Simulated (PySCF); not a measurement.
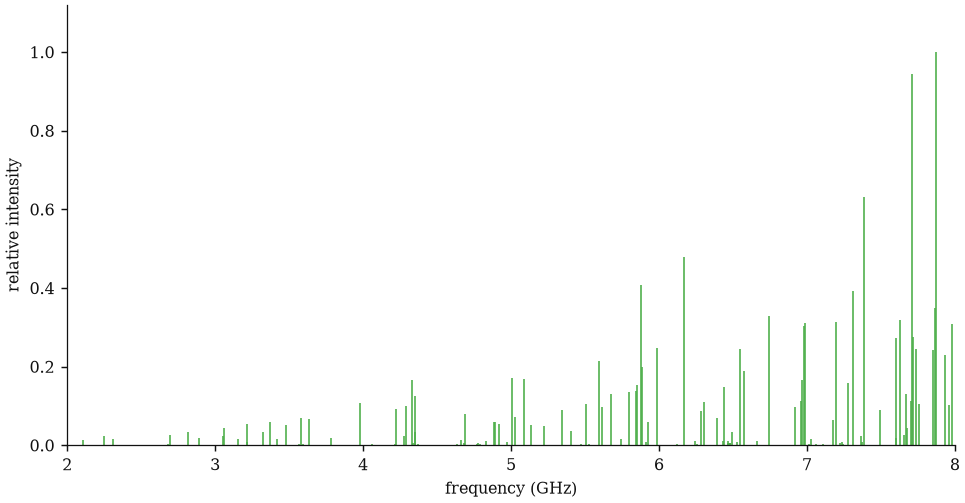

C₈H₇N, SMILES C#C/C(C=C)=C(/C)C#N. Simulated rotational absorption lines between 2 and 8 GHz at 10 K: rigid rotor with the equilibrium constants and dipole of one optimised conformer (PBE0-D3(BJ)/def2-SVP, PySCF 2.14.0), commonest isotopes; no centrifugal distortion, hyperfine structure, internal rotation or nuclear-spin weights; lines within 1 MHz of each other are summed.

Q: What are the rotational constants, and what kind of rotor is it?

A: Rotational constants A, B, C = 2.291, 1.381, 0.8663 GHz; Ray's κ = −0.28, an asymmetric top on the prolate side.

Q: Which dipole components drive the lines?

A:
|μa|, |μb|, |μc| = 3.62, 2.17, 0.00 D; a-type lines carry 50 % of the intensity in this range.

Note: coarse grid, loose stop and no frequency check, small forces are noise and the end may be a saddle.

Run time: the PBE0-D3(BJ)/def2-SVP geometry optimisation behind this (16 atoms in its input) took 2.8 min on one thread (processor not recorded).
